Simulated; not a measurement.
# Run report: AsH₃, frequency calculation

- system: AsH₃
- method: CCSD/cc-pVDZ, RHF

The geometry was optimised with CCSD/cc-pVDZ.

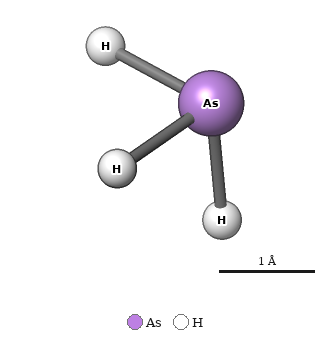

The structure as given in the input (ball-and-stick view, seen at a tilt). Bond lengths as drawn: As–H 1.52 Å.

Input
```yaml
crystal:
  periodic: [false, false, false]
  atoms:
    - {symbol: As, position_ang: [-0.213220, 0.481792, -0.341873]}
    - {symbol: H, position_ang: [0.350918, 0.637546, 1.064331]}
    - {symbol: H, position_ang: [-1.076480, -0.707210, 0.059346]}
    - {symbol: H, position_ang: [0.938782, -0.412228, -0.781804]}
basis:
  gaussian:
    orbitals: cc-pVDZ
total_charge: 0
correlation:
  method: ccsd
accuracy: high
scf:
  omitted_lower_state_checks: [cluster_reference]
phonons:
  temperatures: {t_min: 298.15, t_max: 298.15, t_step: 1}
```

Hardware: 1 thread of Arm Neoverse N1, 24 GiB of memory available, shared host.

Launch command:
```bash
dft run job.yaml --threads 1 --pin off --max-ram 3480MiB --events-out events.jsonl --progress --plain --runs-dir runs
```

The program's output
```
Functional definition: HF
  name "HF"
  exchange = exact_x
  correlation = 0
these checks for a lower state are left out or cut short: cluster_reference
904 factors; integrals over basis functions are off by at most 3.0e-9 eV
mean field evaluation 1: about -60841.4299 eV, gradient 8.4e0 eV
mean field evaluation 2: about -60841.4809 eV, gradient 8.5e0 eV
mean field evaluation 4: about -60841.9031 eV, gradient 5.2e-1 eV
mean field evaluation 8: about -60841.9047 eV, gradient 5.5e-4 eV
mean field -60841.90467483 eV, -2235.8987566759 hartree, gradient 3.4e-8 eV, S^2 0.000000; 0 other end points of the search recorded, 0 dependent functions left out
9 core orbitals not correlated: weight in the atoms' cores, before any rotation towards them, 1.000 or more for the frozen orbitals, at most 0.000 for the correlated occupied ones
reference -60841.90467483 eV, -2235.8987566759 hartree; 9, 9 occupied and 24, 24 virtual orbitals, 904 factors
second order -3.88750593 eV of doubles, -0.00000000 eV of singles
cycle   1  -4.39885625 eV  change   -5.1e-1 eV  update   5.6e-2
cycle   2  -4.60542121 eV  change   -2.1e-1 eV  update   2.0e-2
cycle   3  -4.61511880 eV  change   -9.7e-3 eV  update   5.2e-3
cycle   4  -4.61537365 eV  change   -2.5e-4 eV  update   1.8e-3
cycle   5  -4.61485202 eV  change    5.2e-4 eV  update   4.9e-4
cycle   6  -4.61484728 eV  change    4.7e-6 eV  update   1.3e-4
cycle   7  -4.61485795 eV  change   -1.1e-5 eV  update   3.4e-5
cycle   8  -4.61485967 eV  change   -1.7e-6 eV  update   8.0e-6
cycle   9  -4.61485829 eV  change    1.4e-6 eV  update   1.5e-6
cycle  10  -4.61485903 eV  change   -7.4e-7 eV  update   3.6e-7
cycle  11  -4.61485906 eV  change   -2.3e-8 eV  update   1.0e-7
cycle  12  -4.61485906 eV  change   -2.2e-9 eV  update   3.5e-8
cycle  13  -4.61485906 eV  change   -2.9e-9 eV  update   1.7e-8
cycle  14  -4.61485847 eV  change    5.9e-7 eV  update   1.0e-7
cycle  15  -4.61485832 eV  change    1.6e-7 eV  update   3.4e-8
cycle  16  -4.61485829 eV  change    2.7e-8 eV  update   7.9e-9
cycle  17  -4.61485829 eV  change   2.5e-10 eV  update   2.2e-9
the calculation of the forces begins
these checks for a lower state are left out or cut short: starts, cluster_reference, orbital_swaps, neighbouring_geometries, increment
904 factors; integrals over basis functions are off by at most 3.0e-9 eV
mean field evaluation 16: about -60841.8443 eV, gradient 3.4e-1 eV
mean field -60841.90548230 eV, -2235.8987863496 hartree, gradient 1.2e-8 eV, S^2 0.000000; 0 other end points of the search recorded, 0 dependent functions left out
[... from here on the field's lines of each further geometry are left out, up to the last ...]
9 core orbitals not correlated: weight in the atoms' cores, before any rotation towards them, 1.000 or more for the frozen orbitals, at most 0.000 for the correlated occupied ones
reference -60841.90442087 eV, -2235.8987473428 hartree; 9, 9 occupied and 24, 24 virtual orbitals, 904 factors
second order -3.88765295 eV of doubles, -0.00000000 eV of singles
cycle   1  -4.39903298 eV  change   -5.1e-1 eV  update   5.6e-2
cycle   2  -4.60565701 eV  change   -2.1e-1 eV  update   2.0e-2
cycle   3  -4.61536299 eV  change   -9.7e-3 eV  update   5.2e-3
cycle   4  -4.61561834 eV  change   -2.6e-4 eV  update   1.8e-3
cycle   5  -4.61509590 eV  change    5.2e-4 eV  update   4.9e-4
cycle   6  -4.61509115 eV  change    4.7e-6 eV  update   1.3e-4
cycle   7  -4.61510168 eV  change   -1.1e-5 eV  update   3.4e-5
cycle   8  -4.61510335 eV  change   -1.7e-6 eV  update   8.0e-6
cycle   9  -4.61510205 eV  change    1.3e-6 eV  update   1.5e-6
cycle  10  -4.61510275 eV  change   -7.1e-7 eV  update   3.6e-7
cycle  11  -4.61510287 eV  change   -1.1e-7 eV  update   1.0e-7
cycle  12  -4.61510288 eV  change   -1.0e-8 eV  update   3.4e-8
cycle  13  -4.61510285 eV  change    2.5e-8 eV  update   1.7e-8
cycle  14  -4.61510290 eV  change   -5.2e-8 eV  update   9.4e-8
cycle  15  -4.61510289 eV  change    1.4e-8 eV  update   2.7e-8
cycle  16  -4.61510288 eV  change    8.1e-9 eV  update   7.7e-9
cycle  17  -4.61510288 eV  change  -6.8e-10 eV  update   2.7e-9
cycle  18  -4.61510288 eV  change  -6.7e-10 eV  update  6.8e-10
the calculation of the forces begins
these checks for a lower state are left out or cut short: starts, cluster_reference, orbital_swaps, neighbouring_geometries, increment
904 factors; integrals over basis functions are off by at most 3.0e-9 eV
mean field -60841.90490764 eV, -2235.8987652313 hartree, gradient 2.7e-8 eV, S^2 0.000000; 0 other end points of the search recorded, 0 dependent functions left out
9 core orbitals not correlated: weight in the atoms' cores, before any rotation towards them, 1.000 or more for the frozen orbitals, at most 0.000 for the correlated occupied ones
reference -60841.90490764 eV, -2235.8987652313 hartree; 9, 9 occupied and 24, 24 virtual orbitals, 904 factors
second order -3.88736041 eV of doubles, -0.00000000 eV of singles
cycle   1  -4.39868097 eV  change   -5.1e-1 eV  update   5.6e-2
cycle   2  -4.60518862 eV  change   -2.1e-1 eV  update   2.0e-2
cycle   3  -4.61487641 eV  change   -9.7e-3 eV  update   5.2e-3
cycle   4  -4.61513011 eV  change   -2.5e-4 eV  update   1.8e-3
cycle   5  -4.61460921 eV  change    5.2e-4 eV  update   4.9e-4
cycle   6  -4.61460463 eV  change    4.6e-6 eV  update   1.3e-4
cycle   7  -4.61461496 eV  change   -1.0e-5 eV  update   3.4e-5
cycle   8  -4.61461685 eV  change   -1.9e-6 eV  update   8.0e-6
cycle   9  -4.61461542 eV  change    1.4e-6 eV  update   1.5e-6
cycle  10  -4.61461599 eV  change   -5.7e-7 eV  update   3.5e-7
cycle  11  -4.61461609 eV  change   -9.1e-8 eV  update   1.1e-7
cycle  12  -4.61461609 eV  change   -5.1e-9 eV  update   3.3e-8
cycle  13  -4.61461609 eV  change    4.3e-9 eV  update   1.7e-8
cycle  14  -4.61461602 eV  change    6.7e-8 eV  update   1.1e-7
cycle  15  -4.61461598 eV  change    3.7e-8 eV  update   3.2e-8
cycle  16  -4.61461597 eV  change    9.3e-9 eV  update   7.8e-9
cycle  17  -4.61461597 eV  change  -9.6e-10 eV  update   2.3e-9
cycle  18  -4.61461598 eV  change  -7.6e-10 eV  update  5.6e-10
the calculation of the forces begins
Total energy: -60846.51953312 eV, -2236.0683495900 hartree
Atom 0 at    -0.213220     0.481792    -0.341873 Å, force    -0.000062     0.000147    -0.000098 eV/Å
Atom 1 at     0.350918     0.637546     1.064331 Å, force     0.000027    -0.000026     0.000057 eV/Å
Atom 2 at    -1.076480    -0.707210     0.059346 Å, force    -0.000009    -0.000064     0.000032 eV/Å
Atom 3 at     0.938782    -0.412228    -0.781804 Å, force     0.000044    -0.000056     0.000009 eV/Å
Dipole moment:     0.027944    -0.063146     0.044805 e Å
Vibrations: 958.58 1042.04 1042.05 2239.66 2249.49 2249.50 cm⁻¹, zero-point energy 0.606364 eV
Checks for a lower state left out: cluster_reference
```

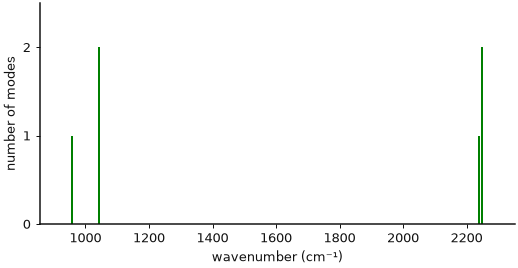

Harmonic vibrational wavenumbers from the force constants; neighbouring modes closer than 6 cm⁻¹ are counted in one stick. 6 modes from 959 to 2250 cm⁻¹, none imaginary.

Results in brief

- outcome: converged
- total energy: −2236.068350 hartree
- SCF energy: −2235.898757 hartree
- MP2 energy: −2236.041620 hartree
- CCSD energy: −2236.068350 hartree
- correlation energy: −0.169593 hartree
- basis functions: 42
- largest force: 0.000 eV/Å
- T1 diagnostic: 0.008
- SCF solution under orbital rotations: stable
- zero-point energy: 0.022283 hartree
- wavenumbers, lowest and highest: 959 and 2250 cm⁻¹
- wall time: 77 s
- peak memory: 0.14 GiB
